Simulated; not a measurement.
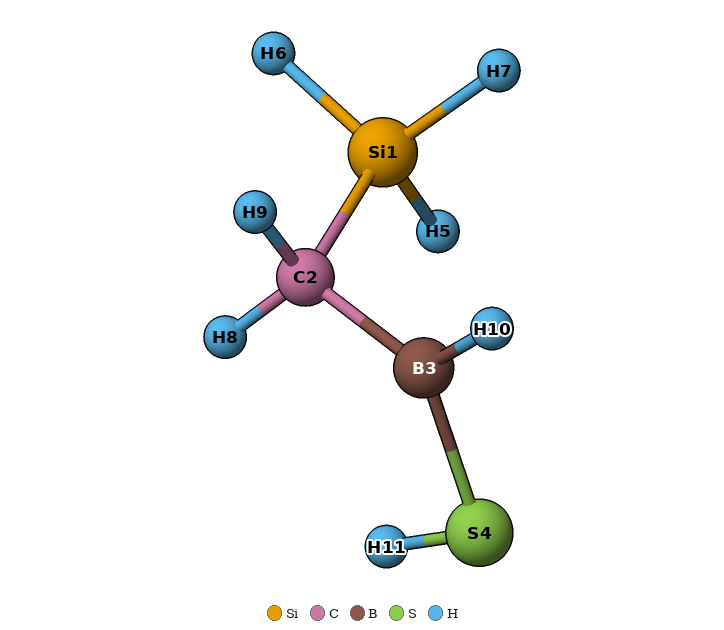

Sticks follow a distance rule. Harmonic vibrations computed with RKS PBE0-D4/def2-TZVP at a stationary point of the same level.

### Minimum or transition state?

A minimum: no imaginary frequency, and the lowest mode lies at 56 cm⁻¹.

### List the wavenumbers.

27 modes: 56, 122, 185, 307, 464, 528, 590, 680, 712, 764, 848, 907, 925, 948, 950, 980, 1038, 1084, 1213, 1422, 2220, 2228, 2232, 2623, 2688, 3056, 3116 cm⁻¹.

The PBE0-D4/def2-TZVP vibrational analysis behind this (11 atoms in its input) took 3.5 min on 2 threads of Arm Neoverse V1. The host was shared with other jobs. The program was a development build.
